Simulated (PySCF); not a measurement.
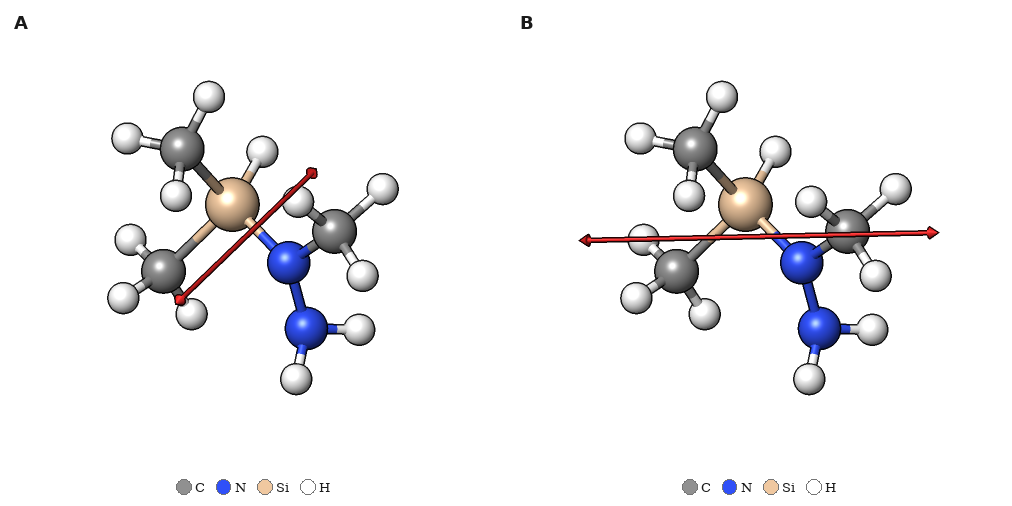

The double arrows show the directions of two transition dipoles from the ground state (lengths mean nothing). Geometry: a distorted geometry made from a computed GFN2-xTB structure, not a minimum. Level of theory: TDDFT B3LYP/def2-SVPD, vertical, gas phase, core orbitals frozen in the response (PySCF 2.14.0).

One belongs to singlet state 1 and one to singlet state 2. Which is which?

A: state 1, 5.37 eV (231 nm), oscillator strength 0.027, mainly HOMO → LUMO (weight 0.97).
B: state 2, 5.86 eV (212 nm), oscillator strength 0.024, mainly HOMO → LUMO+1 (weight 0.86).

Timing: the TDDFT B3LYP/def2-SVPD run behind this (18 atoms in its input) needed 82 s of wall time on one thread (processor not recorded).
